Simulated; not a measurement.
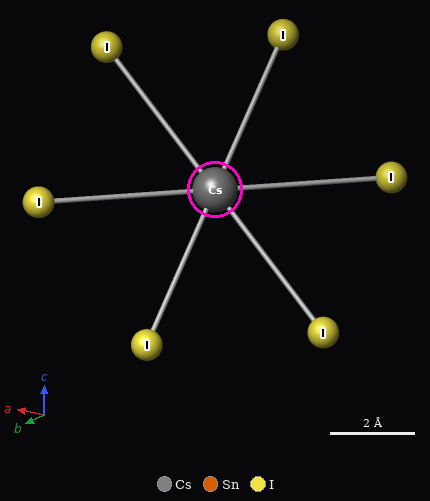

Perfect CsSnI$_{3}$. A ball-and-stick model of the atoms within 4.6 Å of one point, in a slice 4.2 Å thick across the line of sight, seen from a free direction.

Level of theory: DFT, PBEsol, PAW, plane waves. (plane-wave cutoff 420 eV; k-point mesh 1 × 1 × 1; mesh shifted by (0.25, 0.25, 0.25); collinear spin) Fermi-Dirac smearing of 0.01 eV. A uniform background neutralises the charged cell. The axes drawn are those of the host's conventional cell.

A caesium atom is replaced by cobalt at the ringed place, in charge state −1. The supercell has 40 sites, and the atoms are relaxed at the host's cell.

Q: How do the neighbours respond?

A: The Co atom ends with 1 Sn at 2.37 Å, 3 I at 2.47 to 2.53 Å. Of the host's atoms, an iodine atom moves furthest from its site, by 1.31 Å. The Co atom itself moves about 3.69 Å from where it was put, the exact value depending on how a shift of the host is counted. The cell's net moment is 1.00 μB.

The relaxed defect, seen from the same direction:

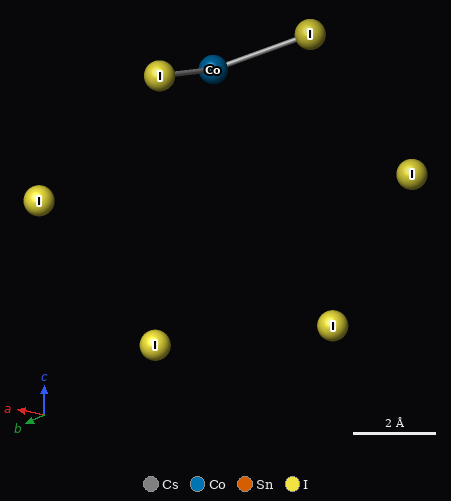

Limits of the set-up: the cell is charged, on a uniform background, and energies carry no finite-size correction.

The PBEsol relaxation behind this (40 atoms in its input) took 2 min (wall time) on one NVIDIA GB200 GPU, with 8 threads of Arm Neoverse V2. Command: `dft run in.yaml --threads 8 --pin off --max-ram 118750MiB --runs-dir r --events-out ev --progress --plain --backend cuda --devices 0, --max-vram 170GiB`. The machine was shared with other jobs. The program was a development build.
